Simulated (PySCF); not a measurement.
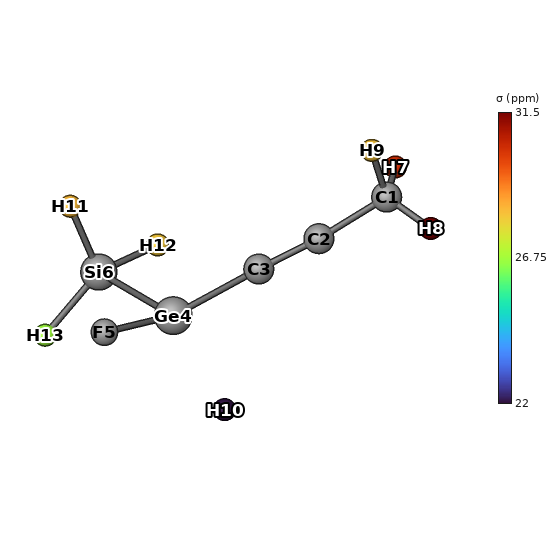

Atoms are coloured by their isotropic NMR shieldings (H only, the others grey). Geometry: a frame of a GFN2-xTB molecular-dynamics simulation, not a minimum. Method: GIAO PBE0/pcSseg-1 NMR shielding, non-relativistic, gas phase (PySCF 2.14.0).

Question: Which H atom is the most shielded (lowest chemical shift)?

Answer: H8 (31.49 ppm).

Question: Which H atom is the least shielded (highest chemical shift)?

Answer: H10 (22.06 ppm).

Question: How wide is the range of H shifts?

Answer: 9.43 ppm.

List the isotropic NMR shieldings of the H atoms.

| atom | σ (ppm) |
| --- | --- |
| H7 | 30.36 |
| H8 | 31.49 |
| H9 | 28.18 |
| H10 | 22.06 |
| H11 | 28.32 |
| H12 | 28.09 |
| H13 | 26.70 |

The PBE0/pcSseg-1 NMR shielding run behind this (13 atoms in its input) took 61 s (wall time) on one thread (processor not recorded).
